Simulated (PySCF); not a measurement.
**C$_{7}$H$_{9}$F (SMILES C#C/C(=C/F)CCC): density, localisation and related maps**

```xyz
17

C    -1.7986    2.2560   -0.3148
C    -1.4979    1.0957   -0.2473
C    -1.0815   -0.2565   -0.2141
C    -1.8111   -1.1435    0.4583
F    -1.4742   -2.4446    0.5218
C     0.1796   -0.6023   -0.9568
C     1.3762    0.2124   -0.4571
C     1.7129   -0.1027    0.9950
H    -2.0818    3.2648   -0.3631
H    -2.7210   -0.9290    0.9988
H     0.3814   -1.6684   -0.8410
H     0.0252   -0.3923   -2.0190
H     2.2391   -0.0114   -1.0881
H     1.1506    1.2763   -0.5583
H     0.8775    0.1484    1.6454
H     2.5799    0.4701    1.3157
H     1.9367   -1.1609    1.1147
```

Geometry: GFN2-xTB.

These are results of PySCF, PBE0/pcSseg-1, SCF density, gas phase, non-relativistic, not measurements.

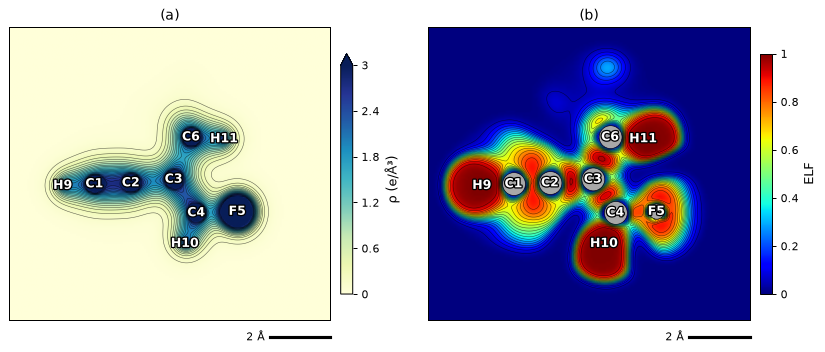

Figure 1. (a) electron density; (b) ELF on the plane of atoms C3, C4 and H10. Grey discs cover the atomic cores in the ELF map.

Q: Read the bonding off the picture.

A:
- Atoms in the plane: C, F and H.
- C–C (1.20 Å): the density is about 2.7 e/Å³ at the midpoint; the ELF peaks at about 0.85 between the atoms (a short, multiple covalent bond).
- C–F (1.35 Å): ρ at the midpoint is about 2.3 e/Å³, with its minimum of 1.8 e/Å³ about 0.5 Å from C; the ELF peaks at about 0.85 between the atoms; a polar covalent bond.
- C–H (1.05 Å): the density is about 2.1 e/Å³ at the midpoint; the ELF climbs to about 1 towards the hydrogen, as it does in any bond to H (an ordinary covalent bond to hydrogen).
- C–C (1.33 Å): ρ is about 2.3 e/Å³ halfway; the ELF peaks at about 0.95 between the atoms; a short, multiple covalent bond.
- The ELF also peaks beside F5, away from the bonds: lone-pair regions.

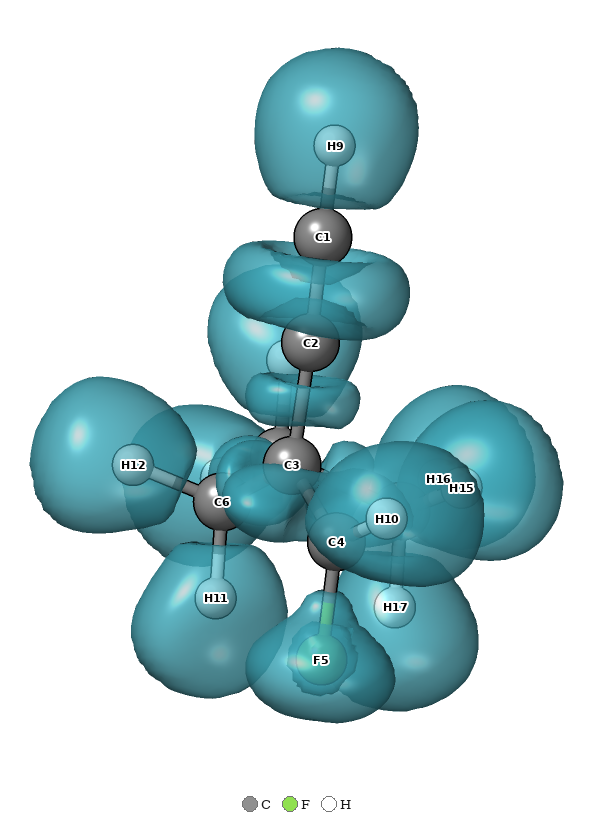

Figure 2. Isosurface of the electron localisation function at 0.75 (cyan), seen at an oblique angle. Core shells and regions of very low density are left out.

Q: Identify the bonds, lone pairs and shells in this picture.

A: At this value the surface marks out six regions between bonded C–C atoms (shared pairs), nine regions around hydrogen nuclei and one region on F in which the atom's valence shell and bonds are merged.

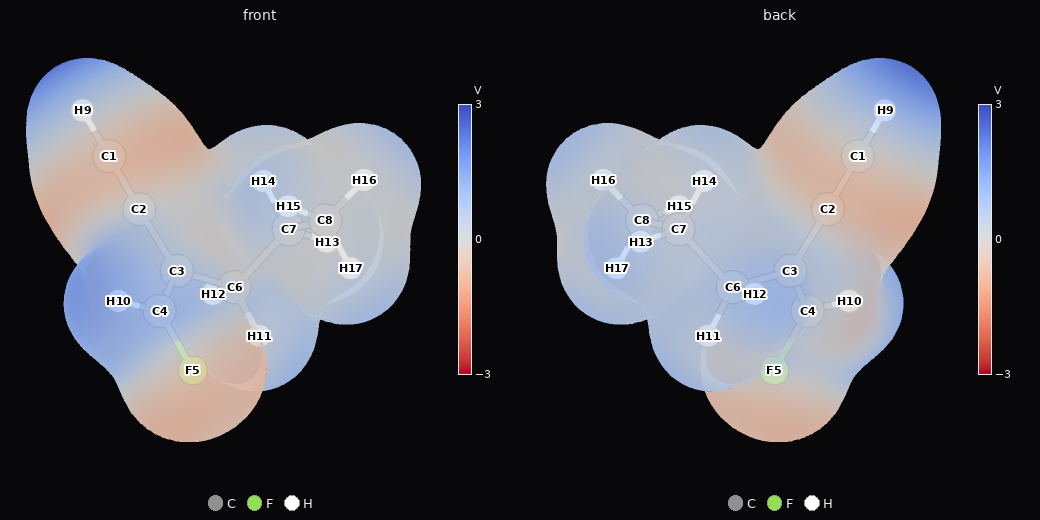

Figure 3. The molecular electrostatic potential painted on the density surface at 0.004 e/bohr³, seen from the front and from behind; red is negative and blue positive.

Q: Which sites attract a positive test charge, and which a negative one?

A: A positive charge is drawn to the negative regions and a negative charge to the positive ones. The most negative region (about −0.8 V, or −18 kcal/mol for a unit charge) lies over C1 and C2, the most positive (about +2.1 V, or +48 kcal/mol for a unit charge) over H9.

Q: What dipole moment does the calculation give?

A: Its dipole moment is 0.92 D.

The PBE0/pcSseg-1 NMR shielding run behind this (17 atoms in its input) took 33 s of wall time on one thread of Arm Neoverse V1, with a peak memory of 0.87 GiB. The host was shared with other jobs.
